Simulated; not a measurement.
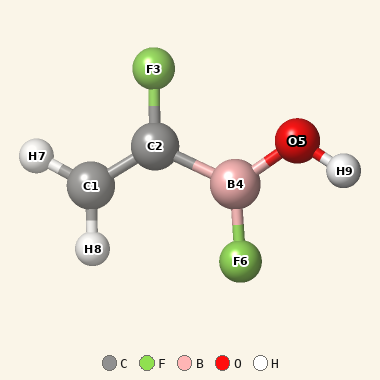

The system is C₂H₃BF₂O (SMILES C=C(F)B(O)F) with the probe Ag+; the picture shows it without the atoms that are moved over the map. The probe is moved over the plane through the molecule's long axis and the normal of its main plane. First axis: x of the probe's Ag atom. Second axis: z of the probe's Ag atom. Nothing is relaxed (molecule and probe rigid). The scan uses a 15 × 9 grid; 99 points were computed and 3 follow by symmetry. At 33 points there is no value (left out of the scan, as a rule where atoms come close). Points are written as (first, second). All energies are given in kJ/mol relative to molecule and probe far apart, each relaxed in its own basis (no counterpoise correction). Energies and slopes of some neighbouring points disagree (a jump in structure or state, or too coarse a mesh). Computed with RKS CAM-B3LYP-D4/def2-SVP.

Range: x of the probe's Ag atom from −5.6 to 5.6 Å; z of the probe's Ag atom from −3.2 to 3.2 Å.

### What landscape does the calculation give?

The lowest grid point is at (−1.6 Å, 2.4 Å) [nearest 1 C at 2.54 Å], −122 kJ/mol from molecule and probe far apart, each relaxed in its own basis (no counterpoise correction). The highest grid point, (−1.6 Å, 1.6 Å) [nearest 1 C at 1.80 Å], lies 300 kJ/mol above the lowest.

| z of the probe's Ag atom ↓, x of the probe's Ag atom → | −5.6 | −4.8 | −4.0 | −3.2 | −2.4 | −1.6 | −0.8 | 0.0 | 0.8 | 1.6 | 2.4 | 3.2 | 4.0 | 4.8 | 5.6 |
| --- | --- | --- | --- | --- | --- | --- | --- | --- | --- | --- | --- | --- | --- | --- | --- |
| 3.2 | −9 | −14 | −25 | −41 | −59 | −71 | −72 | −59 | −43 | −27 | −13 | 0 | 8 | 12 | 12 |
| 2.4 | −11 | −22 | −42 | −74 | −106 | −122 | −121 | −102 | −72 | −51 | −36 | −12 | 7 | 15 | 15 |
| 1.6 | −14 | −31 | −64 | −93 | −38 | 179 | – | – | – | – | 60 | −8 | 6 | 18 | 19 |
| 0.8 | −17 | −39 | −67 | – | – | – | – | – | – | – | – | 145 | 15 | 21 | 22 |
| 0.0 | −18 | −42 | −52 | – | – | – | – | – | – | – | – | – | 28 | 23 | 23 |
| −0.8 | −17 | −39 | −67 | – | – | – | – | – | – | – | – | 145 | 15 | 21 | 22 |
| −1.6 | −14 | −31 | −64 | −93 | −38 | 179 | – | – | – | – | 60 | −8 | 6 | 18 | 19 |
| −2.4 | −11 | −22 | −42 | −74 | −106 | −122 | −121 | −102 | −72 | −51 | −36 | −12 | 7 | 15 | 15 |
| −3.2 | −9 | −14 | −25 | −41 | −59 | −71 | −72 | −59 | −43 | −27 | −13 | 0 | 8 | 12 | 12 |

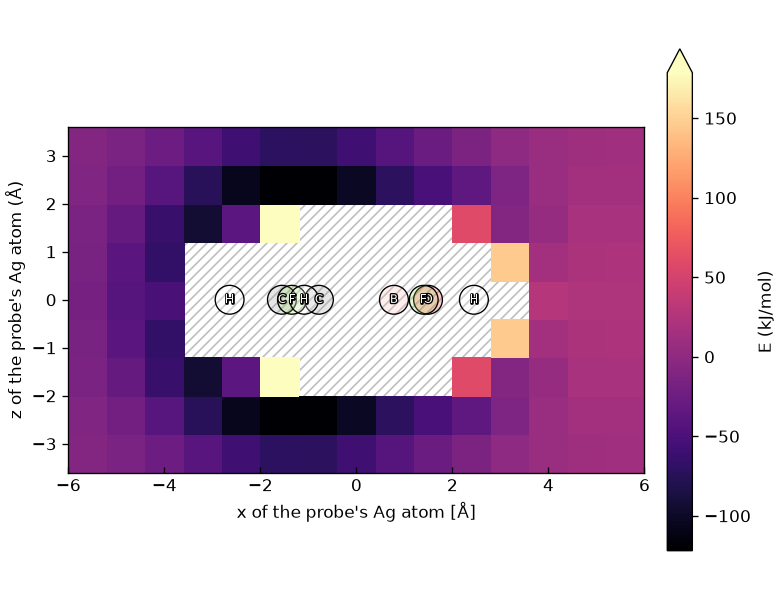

In the figure: one coloured cell a grid point, labelled circles for the molecule's atoms, projected on the plane, one colour for all values above the top of the scale, hatched blanks where no value was computed.

Each point was launched as `dft run input.yaml --threads 1 --pin off --max-ram 2560MiB --backend cpu --events-out ev --progress --plain --runs-dir out`. The whole map (99 points run) took 19 min on 1 thread of Arm Neoverse V2 (shared host).
